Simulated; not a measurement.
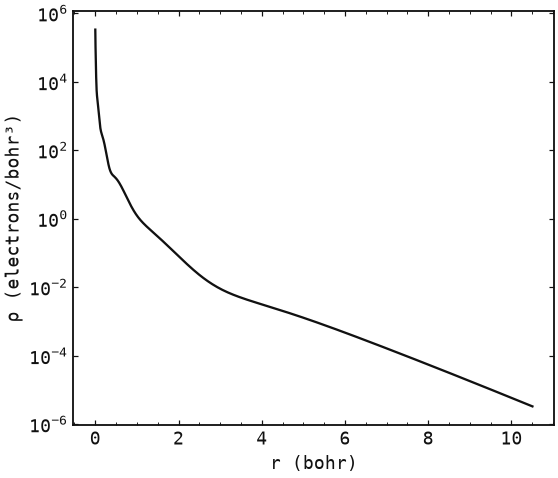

System: the neutral europium atom, configuration [Xe] 4f7 6s2 (high spin). Method: scalar-relativistic Kohn-Sham, PBE, spin-polarised, spherical densities, point nucleus; computed with the in-house radial solver.

```
Z 63
configuration [Xe] 4f7 6s2
relativity scalar-relativistic
functional pbe,pbe
spin polarised
nucleus point
c 137.035999084
```

The plot shows the electron density ρ(r) on a logarithmic scale.

Q: What does the plot show?

Answer: The density falls from 330000 electrons/bohr³ at the inner end (r = 0.00080 bohr) to 0.001 at r = 5.26 bohr, a common measure of the size of an atom or ion. The highest occupied orbital, 6s down (⟨r⟩ = 4.37 bohr, −3.46 eV), is also the most diffuse and sets the fall-off far out: over the last part drawn ln ρ falls by 1.1 per bohr, against 2√(−2ε) = 1.0 for the pure exponential. The steps in the slope mark the shells; the radial density has its minima at 0.030, 0.13 and 0.38 bohr.

Run time: the run behind this took 0.27 s of wall time on one thread (processor not recorded).
